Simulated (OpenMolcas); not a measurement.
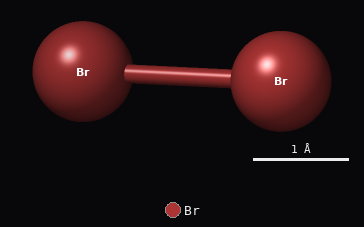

Figure 1. The structure as given in the input (ball-and-stick view, seen at a tilt). Bond lengths as drawn: Br–Br 2.29 Å.

# Br$_{2}$: excited-state calculation (part 1 of 3)

Br$_{2}$, computed with CASPT2/ANO-S-VDZ (OpenMolcas 26.06).

The run did not end well. The atoms were displaced at random from an optimised geometry.

What the program printed
```
--- Start Module: gateway ---

                                              &GATEWAY

                       available to each process: 1.9 GB of memory, 1 thread

++    Symmetry information:
      ---------------------

                    Character Table for C1

                             E
                    a        1  x, y, xy, Rz, z, xz, Ry, yz, Rx, I
--

++    Basis set information:
      ----------------------

      Basis set label: BR.ANO-S...5S4P1D.

      Electronic valence basis set:
      ------------------
      Associated Effective Charge  35.000000 au
      Associated Actual Charge     35.000000 au
      Nuclear Model: Point charge

      Shell  nPrim  nBasis  Cartesian Spherical Contaminant
         s      17       5        X
         p      15       4        X
         d       9       1                 X
--

++    Molecular structure info:
      -------------------------

                    ************************************************
                    **** Cartesian Coordinates / bohr, angstrom ****
                    ************************************************

     Center  Label                x              y              z                     x              y              z
        1      BR1              1.857503      -0.610714       0.931856              0.982948      -0.323176       0.493117
        2      BR2             -1.874274       0.538198      -0.936478             -0.991823       0.284802      -0.495563
--

            Nuclear Potential Energy            283.00106317 au

--- Stop Module: gateway /rc=_RC_ALL_IS_WELL_ ---

--- Start Module: seward ---

                                              &SEWARD

                       available to each process: 1.9 GB of memory, 1 thread

               SEWARD will generate:
                  Multipole Moment integrals up to order  2
                  Kinetic Energy integrals
                  Nuclear Attraction integrals (point charge)
                  One-Electron Hamiltonian integrals
                  Velocity integrals
                  Orbital angular momentum around ( -0.0084  -0.0363  -0.0023 )
                  Velocity quadrupole around ( -0.0084  -0.0363  -0.0023 )
                  Two-Electron Repulsion integrals

                   Integrals are discarded if absolute value <: 1.00E-14
                   Integral cutoff threshold is set to       <: 1.00E-16

            Nuclear Potential Energy            283.00106317 au

      Basis set specifications :
      Symmetry species         a
      Basis functions           44

--- Stop Module: seward /rc=_RC_ALL_IS_WELL_ ---
--- Module seward spent 1 second ---

--- Start Module: rasscf ---

                                              &RASSCF

                       available to each process: 1.9 GB of memory, 1 thread

      Header of the ONEINT file:
      --------------------------

      OrdInt status: non-squared

      Cartesian coordinates in angstrom:
      -----------------------------------------------------
      No.  Label        X            Y            Z
      -----------------------------------------------------
       1   BR1        0.98294800  -0.32317600   0.49311700
       2   BR2       -0.99182300   0.28480200  -0.49556300
      -----------------------------------------------------
      Nuclear repulsion energy =  283.00106317

++    Wave function specifications:
      -----------------------------

      Number of closed shell electrons          68
      Number of electrons in active shells       2
      Max number of holes in RAS1 space          0
      Max nr of electrons in RAS3 space          0
      Number of inactive orbitals               34
      Number of active orbitals                  2
      Number of secondary orbitals               8
      Spin quantum number                      0.0
      State symmetry                             1
--

++    Orbital specifications:
      -----------------------

      Symmetry species                           1
                                                 a
      Frozen orbitals                            0
      Inactive orbitals                         34
      Active orbitals                            2
      RAS1 orbitals                              0
      RAS2 orbitals                              2
      RAS3 orbitals                              0
      Secondary orbitals                         8
      Deleted orbitals                           0
      Number of basis functions                 44
--

++    CI expansion specifications:
      ----------------------------

      Number of CSFs                             3
      Number of spin combinations                3
      Number of determinants                     4
      Number of root(s) required                 3
      Root chosen for geometry opt.              3
      CI roots used                              1     2     3
      weights                                0.333 0.333 0.333
      highest root included in the CI            3
      max. size of the explicit Hamiltonian      3
--

++    Optimization specifications:
      ----------------------------

      RASSCF algorithm: Conventional
      Maximum number of macro iterations       200
      Maximum number of SX iterations          100
      Threshold for RASSCF energy            1.000E-08
      Threshold for max MO rotation          1.000E-01
      Threshold for max BLB element          1.000E-04
      Level shift parameter                  5.000E-01
      Make Quasi-Newton update
--

      The MO-coefficients are taken from the file:
      step2.RasOrb
      Title: RASSCF average (pseudo-natural) orbitals

      Total molecular charge    0.00

      ************************************************************************************************************************
      *                                            Wave function control section                                             *
      ************************************************************************************************************************

                                         RASSCF iterations: Energy and convergence statistics
                                         ----------------------------------------------------

          iter iter root      energy       change     param      element    value   shift minimum  type update hh:mm:ss
 Nr of preliminary CI iterations:   1
      Total energies have been shifted. Add                -5000.00 au
        1   1    5    0  -144.52933544    0.00E+00   5.48E-03   33  35 1 -3.12E-03*  0.38   0.00    SX    NO    0:00:00
        2   1    5    0  -144.52948857   -1.53E-04*  7.48E-03   33  35 1 -4.27E-03*  0.38   0.00    SX    NO    0:00:00
        3   1    5    0  -144.52966188   -1.73E-04*  1.00E-02   33  35 1 -5.73E-03*  0.38   0.00    SX    NO    0:00:00
        4   1    5    0  -144.52993299   -2.71E-04*  1.33E-02   33  35 1 -7.62E-03*  0.38   0.00    SX    NO    0:00:00
        5   1    5    0  -144.53039343   -4.60E-04*  1.89E-02   33  35 1 -1.01E-02*  0.38   2.50    LS   YES    0:00:00
        6   1    5    0  -144.53126037   -8.67E-04*  2.63E-02   33  35 1 -1.36E-02*  0.38   2.50    LS   YES    0:00:00
        7   1    5    0  -144.53287545   -1.62E-03* -7.95E-02   33  35 1 -1.83E-02*  0.38   2.50    QN   YES    0:00:00
        8   1    5    0  -144.52947037    3.41E-03* -6.77E-02   33  35 1 -3.74E-03*  0.38  -0.50    LS   YES    0:00:00
        9   1    5    0  -144.53209195   -2.62E-03* -7.91E-02   33  35 1 -1.62E-02*  0.38   2.50    LS   YES    0:00:00
       10   1    5    0  -144.53913594   -7.04E-03* -1.16E-01*  33  35 1 -3.00E-02*  0.37   2.50    QN   YES    0:00:00
       11   1    5    0  -144.53024827    8.89E-03* -9.12E-02   33  35 1 -9.39E-03*  0.38  -0.50    LS   YES    0:00:00
       12   1    5    0  -144.53643549   -6.19E-03* -9.90E-02   33  35 1 -2.57E-02*  0.37   2.50    LS   YES    0:00:00
       13   1    6    0  -144.54927147   -1.28E-02* -1.50E-01*  33  35 1 -4.15E-02*  0.37   2.50    QN   YES    0:00:00
       14   1    5    0  -144.53221871    1.71E-02* -1.10E-01*  33  35 1 -1.66E-02*  0.38  -0.50    LS   YES    0:00:00
       15   1    6    0  -144.54324545   -1.10E-02* -1.13E-01*  33  35 1 -3.53E-02*  0.37   2.50    LS   YES    0:00:00
       16   1    6    0  -144.56205905   -1.88E-02* -1.80E-01*  33  35 1 -5.10E-02*  0.36   2.50    QN   YES    0:00:00
       17   1    5    0  -144.53544958    2.66E-02* -1.24E-01*  33  35 1 -2.40E-02*  0.37  -0.50    LS   YES    0:00:00
       18   1    6    0  -144.55174293   -1.63E-02* -1.23E-01*  33  35 1 -4.37E-02*  0.37   2.50    LS   YES    0:00:00
       19   1    6    0  -144.57582494   -2.41E-02* -2.07E-01*  33  35 1 -5.78E-02*  0.35   2.50    QN   YES    0:00:00
       20   1    5    0  -144.53943394    3.64E-02* -1.36E-01*  33  35 1 -3.05E-02*  0.37  -0.50    LS   YES    0:00:00
       21   1    6    0  -144.56076012   -2.13E-02* -1.30E-01*  33  35 1 -5.02E-02*  0.36   2.50    LS   YES    0:00:00
       22   1    6    0  -144.58908445   -2.83E-02* -2.31E-01*  33  35 1 -6.21E-02*  0.35   2.50    QN   YES    0:00:00
       23   1    6    0  -144.54347142    4.56E-02* -1.46E-01*  33  35 1 -3.57E-02*  0.37  -0.50    LS   YES    0:00:00
       24   1    6    0  -144.56921970   -2.57E-02* -1.36E-01*  33  35 1 -5.48E-02*  0.36   2.50    LS   YES    0:00:00
       25   1    6    0  -144.60075445   -3.15E-02* -2.53E-01*  33  35 1 -6.45E-02*  0.34   2.50    QN   YES    0:00:00
       26   1    6    0  -144.54697428    5.38E-02* -1.54E-01*  33  35 1 -3.96E-02*  0.37  -0.50    LS   YES    0:00:00
       27   1    6    0  -144.57636367   -2.94E-02* -1.41E-01*  33  35 1 -5.80E-02*  0.35   2.50    LS   YES    0:00:00
       28   1    6    0  -144.61021619   -3.39E-02* -2.72E-01*  33  35 1 -6.55E-02*  0.34   2.50    QN   YES    0:00:00
       29   1    6    0  -144.54962792    6.06E-02* -1.61E-01*  33  35 1 -4.22E-02*  0.37  -0.50    LS   YES    0:00:00
       30   1    6    0  -144.58184211   -3.22E-02* -1.44E-01*  33  35 1 -5.99E-02*  0.35   2.50    LS   YES    0:00:00
       31   1    6    0  -144.61730564   -3.55E-02* -2.88E-01*  33  35 1 -6.58E-02*  0.33   2.50    QN   YES    0:00:00
       32   1    6    0  -144.55140948    6.59E-02* -1.66E-01*  33  35 1 -4.38E-02*  0.37  -0.50    LS   YES    0:00:00
       33   1    6    0  -144.58568733   -3.43E-02* -1.47E-01*  33  35 1 -6.11E-02*  0.35   2.50    LS   YES    0:00:00
       34   1    6    0  -144.62223282   -3.65E-02* -2.99E-01*  33  35 1 -6.58E-02*  0.33   2.50    QN   YES    0:00:00
       35   1    6    0  -144.55248998    6.97E-02* -1.69E-01*  33  35 1 -4.49E-02*  0.37  -0.50    LS   YES    0:00:00
       36   1    6    0  -144.58818670   -3.57E-02* -1.49E-01*  33  35 1 -6.18E-02*  0.35   2.50    LS   YES    0:00:00
       37   1    6    0  -144.62543346   -3.72E-02* -3.07E-01*  33  35 1 -6.57E-02*  0.33   2.50    QN   YES    0:00:00
       38   1    6    0  -144.55309652    7.23E-02* -1.72E-01*  33  35 1 -4.55E-02*  0.37  -0.50    LS   YES    0:00:00
       39   1    6    0  -144.58971486   -3.66E-02* -1.50E-01*  33  35 1 -6.22E-02*  0.35   2.50    LS   YES    0:00:00
       40   1    6    0  -144.62739952   -3.77E-02* -3.12E-01*  33  35 1 -6.55E-02*  0.33   2.50    QN   YES    0:00:00
       41   1    6    0  -144.55341903    7.40E-02* -1.73E-01*  33  35 1 -4.58E-02*  0.37  -0.50    LS   YES    0:00:00
       42   1    6    0  -144.59060783   -3.72E-02* -1.51E-01*  33  35 1 -6.24E-02*  0.35   2.50    LS   YES    0:00:00
       43   1    6    0  -144.62855645   -3.79E-02* -3.15E-01*  33  35 1 -6.55E-02*  0.33   2.50    QN   YES    0:00:00
       44   1    6    0  -144.55358404    7.50E-02* -1.74E-01*  33  35 1 -4.60E-02*  0.37  -0.50    LS   YES    0:00:00
       45   1    6    0  -144.59111293   -3.75E-02* -1.52E-01*  33  35 1 -6.25E-02*  0.35   2.50    LS   YES    0:00:00
       46   1    6    0  -144.62921603   -3.81E-02* -3.17E-01*  33  35 1 -6.54E-02*  0.32   2.50    QN   YES    0:00:00
       47   1    6    0  -144.55366583    7.56E-02* -1.75E-01*  33  35 1 -4.61E-02*  0.37  -0.50    LS   YES    0:00:00
       48   1    6    0  -144.59139191   -3.77E-02* -1.52E-01*  33  35 1 -6.26E-02*  0.35   2.50    LS   YES    0:00:00
       49   1    6    0  -144.62958335   -3.82E-02* -3.18E-01*  33  35 1 -6.54E-02*  0.32   2.50    QN   YES    0:00:00
       50   1    6    0  -144.55370506    7.59E-02* -1.75E-01*  33  35 1 -4.62E-02*  0.37  -0.50    LS   YES    0:00:00
       51   1    6    0  -144.59154316   -3.78E-02* -1.52E-01*  33  35 1 -6.26E-02*  0.35   2.50    LS   YES    0:00:00
       52   1    6    0  -144.62978422   -3.82E-02* -3.19E-01*  33  35 1 -6.54E-02*  0.32   2.50    QN   YES    0:00:00
       53   1    6    0  -144.55372310    7.61E-02* -1.75E-01*  33  35 1 -4.62E-02*  0.37  -0.50    LS   YES    0:00:00
       54   1    6    0  -144.59162387   -3.79E-02* -1.52E-01*  33  35 1 -6.27E-02*  0.35   2.50    LS   YES    0:00:00
       55   1    6    0  -144.62989239   -3.83E-02* -3.19E-01*  33  35 1 -6.54E-02*  0.32   2.50    QN   YES    0:00:00
       56   1    6    0  -144.55373091    7.62E-02* -1.75E-01*  33  35 1 -4.62E-02*  0.37  -0.50    LS   YES    0:00:00
       57   1    6    0  -144.59166628   -3.79E-02* -1.52E-01*  33  35 1 -6.27E-02*  0.35   2.50    LS   YES    0:00:00
       58   1    6    0  -144.62994984   -3.83E-02* -3.19E-01*  33  35 1 -6.54E-02*  0.32   2.50    QN   YES    0:00:00
       59   1    6    0  -144.55373394    7.62E-02* -1.76E-01*  33  35 1 -4.63E-02*  0.37  -0.50    LS   YES    0:00:00
       60   1    6    0  -144.59168822   -3.80E-02* -1.52E-01*  33  35 1 -6.27E-02*  0.35   2.50    LS   YES    0:00:00
       61   1    6    0  -144.62997993   -3.83E-02* -3.19E-01*  33  35 1 -6.54E-02*  0.32   2.50    QN   YES    0:00:00
       62   1    6    0  -144.55373486    7.62E-02* -1.76E-01*  33  35 1 -4.63E-02*  0.37  -0.50    LS   YES    0:00:00
       63   1    6    0  -144.59169938   -3.80E-02* -1.52E-01*  33  35 1 -6.27E-02*  0.35   2.50    LS   YES    0:00:00
       64   1    6    0  -144.62999545   -3.83E-02* -3.19E-01*  33  35 1 -6.54E-02*  0.32   2.50    QN   YES    0:00:00
       65   1    6    0  -144.55373493    7.63E-02* -1.76E-01*  33  35 1 -4.63E-02*  0.37  -0.50    LS   YES    0:00:00
       66   1    6    0  -144.59170493   -3.80E-02* -1.52E-01*  33  35 1 -6.27E-02*  0.35   2.50    LS   YES    0:00:00
       67   1    6    0  -144.63000332   -3.83E-02* -3.19E-01*  33  35 1 -6.54E-02*  0.32   2.50    QN   YES    0:00:00
       68   1    6    0  -144.55373470    7.63E-02* -1.76E-01*  33  35 1 -4.63E-02*  0.37  -0.50    LS   YES    0:00:00
       69   1    6    0  -144.59170762   -3.80E-02* -1.52E-01*  33  35 1 -6.27E-02*  0.35   2.50    LS   YES    0:00:00
       70   1    6    0  -144.63000723   -3.83E-02* -3.19E-01*  33  35 1 -6.54E-02*  0.32   2.50    QN   YES    0:00:00
       71   1    6    0  -144.55373443    7.63E-02* -1.76E-01*  33  35 1 -4.63E-02*  0.37  -0.50    LS   YES    0:00:00
       72   1    6    0  -144.59170888   -3.80E-02* -1.52E-01*  33  35 1 -6.27E-02*  0.35   2.50    LS   YES    0:00:00
       73   1    6    0  -144.63000912   -3.83E-02* -3.19E-01*  33  35 1 -6.54E-02*  0.32   2.50    QN   YES    0:00:00
       74   1    6    0  -144.55373419    7.63E-02* -1.76E-01*  33  35 1 -4.63E-02*  0.37  -0.50    LS   YES    0:00:00
       75   1    6    0  -144.59170944   -3.80E-02* -1.52E-01*  33  35 1 -6.27E-02*  0.35   2.50    LS   YES    0:00:00
       76   1    6    0  -144.63001000   -3.83E-02* -3.19E-01*  33  35 1 -6.54E-02*  0.32   2.50    QN   YES    0:00:00
       77   1    6    0  -144.55373400    7.63E-02* -1.76E-01*  33  35 1 -4.63E-02*  0.37  -0.50    LS   YES    0:00:00
       78   1    6    0  -144.59170966   -3.80E-02* -1.52E-01*  33  35 1 -6.27E-02*  0.35   2.50    LS   YES    0:00:00
       79   1    6    0  -144.63001039   -3.83E-02* -3.19E-01*  33  35 1 -6.54E-02*  0.32   2.50    QN   YES    0:00:00
       80   1    6    0  -144.55373387    7.63E-02* -1.76E-01*  33  35 1 -4.63E-02*  0.37  -0.50    LS   YES    0:00:00
       81   1    6    0  -144.59170974   -3.80E-02* -1.52E-01*  33  35 1 -6.27E-02*  0.35   2.50    LS   YES    0:00:00
       82   1    6    0  -144.63001055   -3.83E-02* -3.19E-01*  33  35 1 -6.54E-02*  0.32   2.50    QN   YES    0:00:00
       83   1    6    0  -144.55373378    7.63E-02* -1.76E-01*  33  35 1 -4.63E-02*  0.37  -0.50    LS   YES    0:00:00
       84   1    6    0  -144.59170975   -3.80E-02* -1.52E-01*  33  35 1 -6.27E-02*  0.35   2.50    LS   YES    0:00:00
       85   1    6    0  -144.63001060   -3.83E-02* -3.19E-01*  33  35 1 -6.54E-02*  0.32   2.50    QN   YES    0:00:00
       86   1    6    0  -144.55373372    7.63E-02* -1.76E-01*  33  35 1 -4.63E-02*  0.37  -0.50    LS   YES    0:00:00
       87   1    6    0  -144.59170974   -3.80E-02* -1.52E-01*  33  35 1 -6.27E-02*  0.35   2.50    LS   YES    0:00:00
       88   1    6    0  -144.63001061   -3.83E-02* -3.19E-01*  33  35 1 -6.54E-02*  0.32   2.50    QN   YES    0:00:00
       89   1    6    0  -144.55373368    7.63E-02* -1.76E-01*  33  35 1 -4.63E-02*  0.37  -0.50    LS   YES    0:00:00
       90   1    6    0  -144.59170972   -3.80E-02* -1.52E-01*  33  35 1 -6.27E-02*  0.35   2.50    LS   YES    0:00:00
       91   1    6    0  -144.63001060   -3.83E-02* -3.19E-01*  33  35 1 -6.54E-02*  0.32   2.50    QN   YES    0:00:00
       92   1    6    0  -144.55373366    7.63E-02* -1.76E-01*  33  35 1 -4.63E-02*  0.37  -0.50    LS   YES    0:00:00
       93   1    6    0  -144.59170971   -3.80E-02* -1.52E-01*  33  35 1 -6.27E-02*  0.35   2.50    LS   YES    0:00:00
       94   1    6    0  -144.63001059   -3.83E-02* -3.19E-01*  33  35 1 -6.54E-02*  0.32   2.50    QN   YES    0:00:00
       95   1    6    0  -144.55373364    7.63E-02* -1.76E-01*  33  35 1 -4.63E-02*  0.37  -0.50    LS   YES    0:00:00
       96   1    6    0  -144.59170970   -3.80E-02* -1.52E-01*  33  35 1 -6.27E-02*  0.35   2.50    LS   YES    0:00:00
       97   1    6    0  -144.63001059   -3.83E-02* -3.19E-01*  33  35 1 -6.54E-02*  0.32   2.50    QN   YES    0:00:00
       98   1    6    0  -144.55373363    7.63E-02* -1.76E-01*  33  35 1 -4.63E-02*  0.37  -0.50    LS   YES    0:00:00
       99   1    6    0  -144.59170969   -3.80E-02* -1.52E-01*  33  35 1 -6.27E-02*  0.35   2.50    LS   YES    0:00:00
      100   1    6    0  -144.63001058   -3.83E-02* -3.19E-01*  33  35 1 -6.54E-02*  0.32   2.50    QN   YES    0:00:00
      101   1    6    0  -144.55373362    7.63E-02* -1.76E-01*  33  35 1 -4.63E-02*  0.37  -0.50    LS   YES    0:00:00
      102   1    6    0  -144.59170968   -3.80E-02* -1.52E-01*  33  35 1 -6.27E-02*  0.35   2.50    LS   YES    0:00:00
      103   1    6    0  -144.63001057   -3.83E-02* -3.19E-01*  33  35 1 -6.54E-02*  0.32   2.50    QN   YES    0:00:00
      104   1    6    0  -144.55373362    7.63E-02* -1.76E-01*  33  35 1 -4.63E-02*  0.37  -0.50    LS   YES    0:00:00
      105   1    6    0  -144.59170968   -3.80E-02* -1.52E-01*  33  35 1 -6.27E-02*  0.35   2.50    LS   YES    0:00:00
      106   1    6    0  -144.63001057   -3.83E-02* -3.19E-01*  33  35 1 -6.54E-02*  0.32   2.50    QN   YES    0:00:00
      107   1    6    0  -144.55373362    7.63E-02* -1.76E-01*  33  35 1 -4.63E-02*  0.37  -0.50    LS   YES    0:00:00
      108   1    6    0  -144.59170968   -3.80E-02* -1.52E-01*  33  35 1 -6.27E-02*  0.35   2.50    LS   YES    0:00:00
```

Run time: the OpenMolcas run behind this (2 atoms in its input) lasted 8.4 s of wall time on one thread of Intel Xeon 6975P-C (Granite Rapids). Launch command: `pymolcas step14.inp > step14.log`. The host was shared with other jobs, which can slow a run.
